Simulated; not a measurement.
# SiHS2 (charge −1): molecular dynamics (part 1 of 3)

SiHS2, charge −1, computed with RKS B3LYP-D4/def2-TZVP.

It belongs to a series of runs on one base structure; here: dynamics from the highest image of the converged band. Figures and captions count atoms from 1; the log counts them from 0 in places.

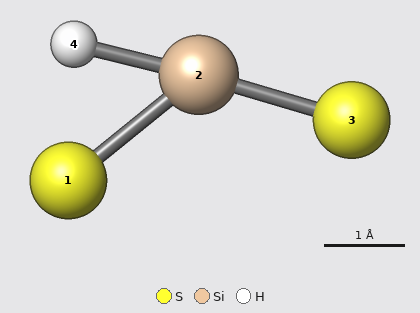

Fig. 1: The input geometry (ball-and-stick view, seen on its broad side; atoms are numbered from 1 in the order of the input).

### Key numbers

```json
{"quantity": "outcome", "value": "finished"}
{"quantity": "mean temperature over the second half", "value": "1798 K"}
{"quantity": "trajectory", "value": "200 steps, 100 fs"}
{"quantity": "ensemble", "value": "nve"}
{"quantity": "temperature in the input", "value": "300.0 K"}
{"quantity": "time step", "value": "0.5 fs"}
{"quantity": "potential energy (last step)", "value": "−29568.7759 eV"}
{"quantity": "mean-field energy (last step)", "value": "−29568.5502 eV"}
{"quantity": "largest force (length of the vector) (last step)", "value": "3.290 eV/Å"}
{"quantity": "hardware", "value": "2 threads of Arm Neoverse V2, 24 GiB of memory available, shared host"}
{"quantity": "wall time", "value": "4.6 min (CPU time 9 min)"}
{"quantity": "peak memory", "value": "0.23 GiB"}
```

### Remarks

So short a trajectory is not equilibrated.

### Input file
```yaml
crystal:
  periodic: [false, false, false]
  atoms:
    - { symbol: S, position_ang: [-1.589937, -0.377497, -0.105295] }
    - { symbol: Si, position_ang: [0.45438, 0.208443, -0.040706] }
    - { symbol: S, position_ang: [1.921877, -0.878304, 0.818971] }
    - { symbol: H, position_ang: [-0.786319, 1.047359, -0.67298] }
total_charge: -1
basis:
  gaussian: { orbitals: def2-TZVP }
hamiltonian:
  xc: b3lyp
  dispersion: d4
md:
  timestep: 0.5
  n_steps: 200
  ensemble: nve
  temperature: 300.0
  initial_velocities: maxwell_boltzmann
  seed: 10952
```

Command:
```bash
dft run input.yaml --threads 2 --pin off --max-ram 3072MiB --backend cpu --events-out ev --progress --plain --runs-dir out
```

### The program's output
```
Engine: dft, aarch64-unknown-linux-gnu
Functional definition: B3LYP
  parameter a0 = 0.2
  parameter ax = 0.72
  parameter ac = 0.81
  exchange = (1 - a0 - ax)*slater_x + ax*b88_x + a0*exact_x
  correlation = (1 - ac)*vwn_rpa_c + ac*lyp_c
847 factors; their error is unknown
mean field evaluation 1: about -29567.9640 eV, gradient 1.1e1 eV
mean field evaluation 2: about -29567.1391 eV, gradient 2.0e1 eV
mean field evaluation 4: about -29568.3315 eV, gradient 1.9e0 eV
mean field evaluation 8: about -29568.3432 eV, gradient 4.0e-2 eV
mean field evaluation 16: about -29568.4057 eV, gradient 1.9e-5 eV
mean field -29568.40567756 eV, -1086.6188664652 hartree, gradient 1.9e-5 eV, S^2 0.000000; 0 other end points of the search recorded, 0 dependent functions left out
the calculation of the forces begins
reference -29568.40589428 eV, -1086.6188744296 hartree; 24, 24 occupied and 93, 93 virtual orbitals, 847 factors
md step     0: t =     0.00 fs  T =   300.0 K  F+E_penalty+E_count = -29568.63858067 eV  E_kin = 0.077556 eV  conserved = -29568.56102467 eV  (27 SCF iters)
these checks for a lower state are left out or cut short: starts, cluster_reference, orbital_swaps, neighbouring_geometries, increment
847 factors; their error is unknown
mean field -29568.40531445 eV, -1086.6188531209 hartree, gradient 1.5e-5 eV, S^2 0.000000; 0 other end points of the search recorded, 0 dependent functions left out
the calculation of the forces begins
reference -29568.40553119 eV, -1086.6188610860 hartree; 24, 24 occupied and 93, 93 virtual orbitals, 847 factors
md step     1: t =     0.50 fs  T =   298.5 K  F+E_penalty+E_count = -29568.63820148 eV  E_kin = 0.077178 eV  conserved = -29568.56102298 eV  (32 SCF iters, 3 dispersion substeps)
[... from here on the SCF iterations and repeated set-up lines of each step are left out, up to the last step ...]
md step     2: t =     1.00 fs  T =   294.1 K  F+E_penalty+E_count = -29568.63705994 eV  E_kin = 0.076041 eV  conserved = -29568.56101883 eV  (31 SCF iters, 3 dispersion substeps)
md step     3: t =     1.50 fs  T =   287.1 K  F+E_penalty+E_count = -29568.63522190 eV  E_kin = 0.074209 eV  conserved = -29568.56101271 eV  (32 SCF iters, 3 dispersion substeps)
md step     4: t =     2.00 fs  T =   277.7 K  F+E_penalty+E_count = -29568.63278481 eV  E_kin = 0.071780 eV  conserved = -29568.56100520 eV  (31 SCF iters, 3 dispersion substeps)
md step     5: t =     2.50 fs  T =   266.4 K  F+E_penalty+E_count = -29568.62986838 eV  E_kin = 0.068871 eV  conserved = -29568.56099693 eV  (33 SCF iters, 3 dispersion substeps)
md step     6: t =     3.00 fs  T =   253.8 K  F+E_penalty+E_count = -29568.62660465 eV  E_kin = 0.065616 eV  conserved = -29568.56098852 eV  (33 SCF iters, 3 dispersion substeps)
md step     7: t =     3.50 fs  T =   240.4 K  F+E_penalty+E_count = -29568.62312808 eV  E_kin = 0.062148 eV  conserved = -29568.56098053 eV  (33 SCF iters, 3 dispersion substeps)
md step     8: t =     4.00 fs  T =   226.6 K  F+E_penalty+E_count = -29568.61956663 eV  E_kin = 0.058593 eV  conserved = -29568.56097349 eV  (33 SCF iters, 3 dispersion substeps)
md step     9: t =     4.50 fs  T =   213.0 K  F+E_penalty+E_count = -29568.61603382 eV  E_kin = 0.055066 eV  conserved = -29568.56096768 eV  (33 SCF iters, 3 dispersion substeps)
md step    10: t =     5.00 fs  T =   199.8 K  F+E_penalty+E_count = -29568.61262296 eV  E_kin = 0.051660 eV  conserved = -29568.56096340 eV  (34 SCF iters, 3 dispersion substeps)
md step    11: t =     5.50 fs  T =   187.4 K  F+E_penalty+E_count = -29568.60940281 eV  E_kin = 0.048442 eV  conserved = -29568.56096084 eV  (34 SCF iters, 3 dispersion substeps)
md step    12: t =     6.00 fs  T =   175.8 K  F+E_penalty+E_count = -29568.60641518 eV  E_kin = 0.045455 eV  conserved = -29568.56095995 eV  (33 SCF iters, 3 dispersion substeps)
md step    13: t =     6.50 fs  T =   165.2 K  F+E_penalty+E_count = -29568.60367482 eV  E_kin = 0.042714 eV  conserved = -29568.56096066 eV  (33 SCF iters, 3 dispersion substeps)
md step    14: t =     7.00 fs  T =   155.5 K  F+E_penalty+E_count = -29568.60117098 eV  E_kin = 0.040208 eV  conserved = -29568.56096277 eV  (33 SCF iters, 3 dispersion substeps)
md step    15: t =     7.50 fs  T =   146.6 K  F+E_penalty+E_count = -29568.59887092 eV  E_kin = 0.037905 eV  conserved = -29568.56096591 eV  (33 SCF iters, 3 dispersion substeps)
md step    16: t =     8.00 fs  T =   138.3 K  F+E_penalty+E_count = -29568.59672545 eV  E_kin = 0.035756 eV  conserved = -29568.56096965 eV  (29 SCF iters, 3 dispersion substeps)
md step    17: t =     8.50 fs  T =   130.4 K  F+E_penalty+E_count = -29568.59467579 eV  E_kin = 0.033702 eV  conserved = -29568.56097348 eV  (33 SCF iters, 3 dispersion substeps)
md step    18: t =     9.00 fs  T =   122.6 K  F+E_penalty+E_count = -29568.59266191 eV  E_kin = 0.031685 eV  conserved = -29568.56097686 eV  (33 SCF iters, 3 dispersion substeps)
md step    19: t =     9.50 fs  T =   114.7 K  F+E_penalty+E_count = -29568.59063145 eV  E_kin = 0.029652 eV  conserved = -29568.56097918 eV  (33 SCF iters, 3 dispersion substeps)
md step    20: t =    10.00 fs  T =   106.6 K  F+E_penalty+E_count = -29568.58854898 eV  E_kin = 0.027569 eV  conserved = -29568.56097990 eV  (33 SCF iters, 3 dispersion substeps)
md step    21: t =    10.50 fs  T =    98.4 K  F+E_penalty+E_count = -29568.58640434 eV  E_kin = 0.025426 eV  conserved = -29568.56097861 eV  (33 SCF iters, 3 dispersion substeps)
md step    22: t =    11.00 fs  T =    89.9 K  F+E_penalty+E_count = -29568.58421938 eV  E_kin = 0.023244 eV  conserved = -29568.56097503 eV  (33 SCF iters, 3 dispersion substeps)
md step    23: t =    11.50 fs  T =    81.6 K  F+E_penalty+E_count = -29568.58205201 eV  E_kin = 0.021083 eV  conserved = -29568.56096913 eV  (33 SCF iters, 3 dispersion substeps)
md step    24: t =    12.00 fs  T =    73.6 K  F+E_penalty+E_count = -29568.57999693 eV  E_kin = 0.019036 eV  conserved = -29568.56096109 eV  (33 SCF iters, 3 dispersion substeps)
md step    25: t =    12.50 fs  T =    66.7 K  F+E_penalty+E_count = -29568.57818243 eV  E_kin = 0.017231 eV  conserved = -29568.56095136 eV  (33 SCF iters, 3 dispersion substeps)
md step    26: t =    13.00 fs  T =    61.2 K  F+E_penalty+E_count = -29568.57676336 eV  E_kin = 0.015823 eV  conserved = -29568.56094058 eV  (32 SCF iters, 3 dispersion substeps)
md step    27: t =    13.50 fs  T =    58.0 K  F+E_penalty+E_count = -29568.57591097 eV  E_kin = 0.014981 eV  conserved = -29568.56092953 eV  (31 SCF iters, 3 dispersion substeps)
md step    28: t =    14.00 fs  T =    57.6 K  F+E_penalty+E_count = -29568.57580084 eV  E_kin = 0.014882 eV  conserved = -29568.56091898 eV  (31 SCF iters, 3 dispersion substeps)
md step    29: t =    14.50 fs  T =    60.7 K  F+E_penalty+E_count = -29568.57660079 eV  E_kin = 0.015691 eV  conserved = -29568.56090958 eV  (31 SCF iters, 3 dispersion substeps)
md step    30: t =    15.00 fs  T =    67.9 K  F+E_penalty+E_count = -29568.57846091 eV  E_kin = 0.017559 eV  conserved = -29568.56090169 eV  (31 SCF iters, 3 dispersion substeps)
md step    31: t =    15.50 fs  T =    79.7 K  F+E_penalty+E_count = -29568.58150783 eV  E_kin = 0.020613 eV  conserved = -29568.56089531 eV  (32 SCF iters, 3 dispersion substeps)
md step    32: t =    16.00 fs  T =    96.5 K  F+E_penalty+E_count = -29568.58584504 eV  E_kin = 0.024955 eV  conserved = -29568.56088997 eV  (32 SCF iters, 3 dispersion substeps)
md step    33: t =    16.50 fs  T =   118.7 K  F+E_penalty+E_count = -29568.59156023 eV  E_kin = 0.030675 eV  conserved = -29568.56088475 eV  (33 SCF iters, 3 dispersion substeps)
md step    34: t =    17.00 fs  T =   146.5 K  F+E_penalty+E_count = -29568.59874008 eV  E_kin = 0.037862 eV  conserved = -29568.56087827 eV  (28 SCF iters, 3 dispersion substeps)
md step    35: t =    17.50 fs  T =   180.3 K  F+E_penalty+E_count = -29568.60749171 eV  E_kin = 0.046623 eV  conserved = -29568.56086881 eV  (32 SCF iters, 3 dispersion substeps)
md step    36: t =    18.00 fs  T =   220.9 K  F+E_penalty+E_count = -29568.61796994 eV  E_kin = 0.057115 eV  conserved = -29568.56085454 eV  (31 SCF iters, 3 dispersion substeps)
md step    37: t =    18.50 fs  T =   269.1 K  F+E_penalty+E_count = -29568.63040763 eV  E_kin = 0.069574 eV  conserved = -29568.56083346 eV  (31 SCF iters, 3 dispersion substeps)
md step    38: t =    19.00 fs  T =   326.3 K  F+E_penalty+E_count = -29568.64514795 eV  E_kin = 0.084344 eV  conserved = -29568.56080374 eV  (31 SCF iters, 3 dispersion substeps)
md step    39: t =    19.50 fs  T =   394.2 K  F+E_penalty+E_count = -29568.66267486 eV  E_kin = 0.101911 eV  conserved = -29568.56076400 eV  (31 SCF iters, 3 dispersion substeps)
md step    40: t =    20.00 fs  T =   475.5 K  F+E_penalty+E_count = -29568.68363804 eV  E_kin = 0.122924 eV  conserved = -29568.56071375 eV  (31 SCF iters, 3 dispersion substeps)
md step    41: t =    20.50 fs  T =   573.3 K  F+E_penalty+E_count = -29568.70886540 eV  E_kin = 0.148211 eV  conserved = -29568.56065413 eV  (31 SCF iters, 3 dispersion substeps)
md step    42: t =    21.00 fs  T =   691.5 K  F+E_penalty+E_count = -29568.73935151 eV  E_kin = 0.178762 eV  conserved = -29568.56058918 eV  (31 SCF iters, 3 dispersion substeps)
md step    43: t =    21.50 fs  T =   834.3 K  F+E_penalty+E_count = -29568.77620210 eV  E_kin = 0.215674 eV  conserved = -29568.56052791 eV  (32 SCF iters, 3 dispersion substeps)
md step    44: t =    22.00 fs  T =  1005.8 K  F+E_penalty+E_count = -29568.82050237 eV  E_kin = 0.260016 eV  conserved = -29568.56048653 eV  (32 SCF iters, 3 dispersion substeps)
md step    45: t =    22.50 fs  T =  1209.1 K  F+E_penalty+E_count = -29568.87307209 eV  E_kin = 0.312581 eV  conserved = -29568.56049094 eV  (31 SCF iters, 3 dispersion substeps)
md step    46: t =    23.00 fs  T =  1444.8 K  F+E_penalty+E_count = -29568.93408701 eV  E_kin = 0.373512 eV  conserved = -29568.56057547 eV  (31 SCF iters, 3 dispersion substeps)
md step    47: t =    23.50 fs  T =  1709.1 K  F+E_penalty+E_count = -29569.00261341 eV  E_kin = 0.441838 eV  conserved = -29568.56077509 eV  (31 SCF iters, 3 dispersion substeps)
md step    48: t =    24.00 fs  T =  1992.4 K  F+E_penalty+E_count = -29569.07618016 eV  E_kin = 0.515073 eV  conserved = -29568.56110702 eV  (31 SCF iters, 3 dispersion substeps)
md step    49: t =    24.50 fs  T =  2278.6 K  F+E_penalty+E_count = -29569.15060161 eV  E_kin = 0.589060 eV  conserved = -29568.56154160 eV  (31 SCF iters, 3 dispersion substeps)
md step    50: t =    25.00 fs  T =  2547.0 K  F+E_penalty+E_count = -29569.22042185 eV  E_kin = 0.658448 eV  conserved = -29568.56197413 eV  (31 SCF iters, 3 dispersion substeps)
md step    51: t =    25.50 fs  T =  2778.0 K  F+E_penalty+E_count = -29569.28038840 eV  E_kin = 0.718160 eV  conserved = -29568.56222880 eV  (31 SCF iters, 3 dispersion substeps)
md step    52: t =    26.00 fs  T =  2962.1 K  F+E_penalty+E_count = -29569.32789829 eV  E_kin = 0.765772 eV  conserved = -29568.56212658 eV  (27 SCF iters, 3 dispersion substeps)
md step    53: t =    26.50 fs  T =  3109.1 K  F+E_penalty+E_count = -29569.36539463 eV  E_kin = 0.803772 eV  conserved = -29568.56162254 eV  (30 SCF iters, 3 dispersion substeps)
md step    54: t =    27.00 fs  T =  3248.7 K  F+E_penalty+E_count = -29569.40077918 eV  E_kin = 0.839850 eV  conserved = -29568.56092875 eV  (29 SCF iters, 3 dispersion substeps)
md step    55: t =    27.50 fs  T =  3418.5 K  F+E_penalty+E_count = -29569.44422681 eV  E_kin = 0.883755 eV  conserved = -29568.56047189 eV  (30 SCF iters, 3 dispersion substeps)
md step    56: t =    28.00 fs  T =  3642.1 K  F+E_penalty+E_count = -29569.50217379 eV  E_kin = 0.941558 eV  conserved = -29568.56061584 eV  (30 SCF iters, 3 dispersion substeps)
md step    57: t =    28.50 fs  T =  3910.7 K  F+E_penalty+E_count = -29569.57234849 eV  E_kin = 1.010987 eV  conserved = -29568.56136107 eV  (30 SCF iters, 3 dispersion substeps)
md step    58: t =    29.00 fs  T =  4183.6 K  F+E_penalty+E_count = -29569.64387921 eV  E_kin = 1.081542 eV  conserved = -29568.56233765 eV  (29 SCF iters, 3 dispersion substeps)
md step    59: t =    29.50 fs  T =  4407.6 K  F+E_penalty+E_count = -29569.70254247 eV  E_kin = 1.139445 eV  conserved = -29568.56309716 eV  (29 SCF iters, 3 dispersion substeps)
md step    60: t =    30.00 fs  T =  4540.4 K  F+E_penalty+E_count = -29569.73717801 eV  E_kin = 1.173783 eV  conserved = -29568.56339548 eV  (29 SCF iters, 3 dispersion substeps)
md step    61: t =    30.50 fs  T =  4564.7 K  F+E_penalty+E_count = -29569.74332118 eV  E_kin = 1.180073 eV  conserved = -29568.56324773 eV  (29 SCF iters, 3 dispersion substeps)
md step    62: t =    31.00 fs  T =  4488.4 K  F+E_penalty+E_count = -29569.72314369 eV  E_kin = 1.160330 eV  conserved = -29568.56281377 eV  (29 SCF iters, 3 dispersion substeps)
md step    63: t =    31.50 fs  T =  4336.0 K  F+E_penalty+E_count = -29569.68320626 eV  E_kin = 1.120936 eV  conserved = -29568.56227004 eV  (30 SCF iters, 3 dispersion substeps)
md step    64: t =    32.00 fs  T =  4139.4 K  F+E_penalty+E_count = -29569.63185698 eV  E_kin = 1.070114 eV  conserved = -29568.56174279 eV  (30 SCF iters, 3 dispersion substeps)
md step    65: t =    32.50 fs  T =  3930.1 K  F+E_penalty+E_count = -29569.57729888 eV  E_kin = 1.016001 eV  conserved = -29568.56129835 eV  (30 SCF iters, 3 dispersion substeps)
md step    66: t =    33.00 fs  T =  3735.0 K  F+E_penalty+E_count = -29569.52652410 eV  E_kin = 0.965565 eV  conserved = -29568.56095948 eV  (30 SCF iters, 3 dispersion substeps)
md step    67: t =    33.50 fs  T =  3574.9 K  F+E_penalty+E_count = -29569.48490656 eV  E_kin = 0.924181 eV  conserved = -29568.56072537 eV  (30 SCF iters, 3 dispersion substeps)
md step    68: t =    34.00 fs  T =  3464.3 K  F+E_penalty+E_count = -29569.45616663 eV  E_kin = 0.895580 eV  conserved = -29568.56058693 eV  (30 SCF iters, 3 dispersion substeps)
md step    69: t =    34.50 fs  T =  3411.5 K  F+E_penalty+E_count = -29569.44247851 eV  E_kin = 0.881942 eV  conserved = -29568.56053604 eV  (30 SCF iters, 3 dispersion substeps)
md step    70: t =    35.00 fs  T =  3419.5 K  F+E_penalty+E_count = -29569.44457914 eV  E_kin = 0.884009 eV  conserved = -29568.56056989 eV  (30 SCF iters, 3 dispersion substeps)
md step    71: t =    35.50 fs  T =  3485.7 K  F+E_penalty+E_count = -29569.46180735 eV  E_kin = 0.901115 eV  conserved = -29568.56069251 eV  (28 SCF iters, 3 dispersion substeps)
md step    72: t =    36.00 fs  T =  3601.8 K  F+E_penalty+E_count = -29569.49205192 eV  E_kin = 0.931138 eV  conserved = -29568.56091348 eV  (30 SCF iters, 3 dispersion substeps)
md step    73: t =    36.50 fs  T =  3753.6 K  F+E_penalty+E_count = -29569.53162949 eV  E_kin = 0.970386 eV  conserved = -29568.56124373 eV  (31 SCF iters, 3 dispersion substeps)
md step    74: t =    37.00 fs  T =  3920.3 K  F+E_penalty+E_count = -29569.57516502 eV  E_kin = 1.013479 eV  conserved = -29568.56168609 eV  (30 SCF iters, 3 dispersion substeps)
md step    75: t =    37.50 fs  T =  4074.8 K  F+E_penalty+E_count = -29569.61562492 eV  E_kin = 1.053407 eV  conserved = -29568.56221825 eV  (30 SCF iters, 3 dispersion substeps)
md step    76: t =    38.00 fs  T =  4185.3 K  F+E_penalty+E_count = -29569.64476098 eV  E_kin = 1.081992 eV  conserved = -29568.56276905 eV  (30 SCF iters, 3 dispersion substeps)
md step    77: t =    38.50 fs  T =  4220.6 K  F+E_penalty+E_count = -29569.65431259 eV  E_kin = 1.091117 eV  conserved = -29568.56319517 eV  (30 SCF iters, 3 dispersion substeps)
md step    78: t =    39.00 fs  T =  4158.2 K  F+E_penalty+E_count = -29569.63826566 eV  E_kin = 1.074981 eV  conserved = -29568.56328494 eV  (30 SCF iters, 3 dispersion substeps)
md step    79: t =    39.50 fs  T =  3996.5 K  F+E_penalty+E_count = -29569.59601581 eV  E_kin = 1.033182 eV  conserved = -29568.56283406 eV  (30 SCF iters, 3 dispersion substeps)
md step    80: t =    40.00 fs  T =  3765.3 K  F+E_penalty+E_count = -29569.53522158 eV  E_kin = 0.973410 eV  conserved = -29568.56181108 eV  (30 SCF iters, 3 dispersion substeps)
md step    81: t =    40.50 fs  T =  3525.4 K  F+E_penalty+E_count = -29569.47192150 eV  E_kin = 0.911396 eV  conserved = -29568.56052527 eV  (30 SCF iters, 3 dispersion substeps)
md step    82: t =    41.00 fs  T =  3350.2 K  F+E_penalty+E_count = -29569.42567081 eV  E_kin = 0.866088 eV  conserved = -29568.55958245 eV  (30 SCF iters, 3 dispersion substeps)
md step    83: t =    41.50 fs  T =  3292.2 K  F+E_penalty+E_count = -29569.41060613 eV  E_kin = 0.851099 eV  conserved = -29568.55950762 eV  (29 SCF iters, 3 dispersion substeps)
md step    84: t =    42.00 fs  T =  3355.8 K  F+E_penalty+E_count = -29569.42786657 eV  E_kin = 0.867548 eV  conserved = -29568.56031871 eV  (30 SCF iters, 3 dispersion substeps)
md step    85: t =    42.50 fs  T =  3495.9 K  F+E_penalty+E_count = -29569.46527180 eV  E_kin = 0.903756 eV  conserved = -29568.56151603 eV  (30 SCF iters, 3 dispersion substeps)
md step    86: t =    43.00 fs  T =  3643.6 K  F+E_penalty+E_count = -29569.50444204 eV  E_kin = 0.941944 eV  conserved = -29568.56249767 eV  (30 SCF iters, 3 dispersion substeps)
md step    87: t =    43.50 fs  T =  3739.4 K  F+E_penalty+E_count = -29569.52965904 eV  E_kin = 0.966716 eV  conserved = -29568.56294312 eV  (30 SCF iters, 3 dispersion substeps)
md step    88: t =    44.00 fs  T =  3752.4 K  F+E_penalty+E_count = -29569.53293868 eV  E_kin = 0.970068 eV  conserved = -29568.56287032 eV  (30 SCF iters, 3 dispersion substeps)
md step    89: t =    44.50 fs  T =  3681.4 K  F+E_penalty+E_count = -29569.51418717 eV  E_kin = 0.951714 eV  conserved = -29568.56247300 eV  (30 SCF iters, 3 dispersion substeps)
md step    90: t =    45.00 fs  T =  3545.6 K  F+E_penalty+E_count = -29569.47856424 eV  E_kin = 0.916609 eV  conserved = -29568.56195555 eV  (27 SCF iters, 3 dispersion substeps)
md step    91: t =    45.50 fs  T =  3373.0 K  F+E_penalty+E_count = -29569.43345620 eV  E_kin = 0.871999 eV  conserved = -29568.56145739 eV  (31 SCF iters, 3 dispersion substeps)
md step    92: t =    46.00 fs  T =  3192.2 K  F+E_penalty+E_count = -29569.38628617 eV  E_kin = 0.825239 eV  conserved = -29568.56104720 eV  (31 SCF iters, 3 dispersion substeps)
md step    93: t =    46.50 fs  T =  3027.2 K  F+E_penalty+E_count = -29569.34334402 eV  E_kin = 0.782598 eV  conserved = -29568.56074573 eV  (30 SCF iters, 3 dispersion substeps)
md step    94: t =    47.00 fs  T =  2896.5 K  F+E_penalty+E_count = -29569.30935134 eV  E_kin = 0.748801 eV  conserved = -29568.56055034 eV  (31 SCF iters, 3 dispersion substeps)
md step    95: t =    47.50 fs  T =  2812.0 K  F+E_penalty+E_count = -29569.28741559 eV  E_kin = 0.726964 eV  conserved = -29568.56045158 eV  (32 SCF iters, 3 dispersion substeps)
md step    96: t =    48.00 fs  T =  2780.0 K  F+E_penalty+E_count = -29569.27912006 eV  E_kin = 0.718677 eV  conserved = -29568.56044281 eV  (32 SCF iters, 3 dispersion substeps)
md step    97: t =    48.50 fs  T =  2800.9 K  F+E_penalty+E_count = -29569.28460043 eV  E_kin = 0.724076 eV  conserved = -29568.56052414 eV  (30 SCF iters, 3 dispersion substeps)
md step    98: t =    49.00 fs  T =  2869.6 K  F+E_penalty+E_count = -29569.30254200 eV  E_kin = 0.741839 eV  conserved = -29568.56070294 eV  (30 SCF iters, 3 dispersion substeps)
```
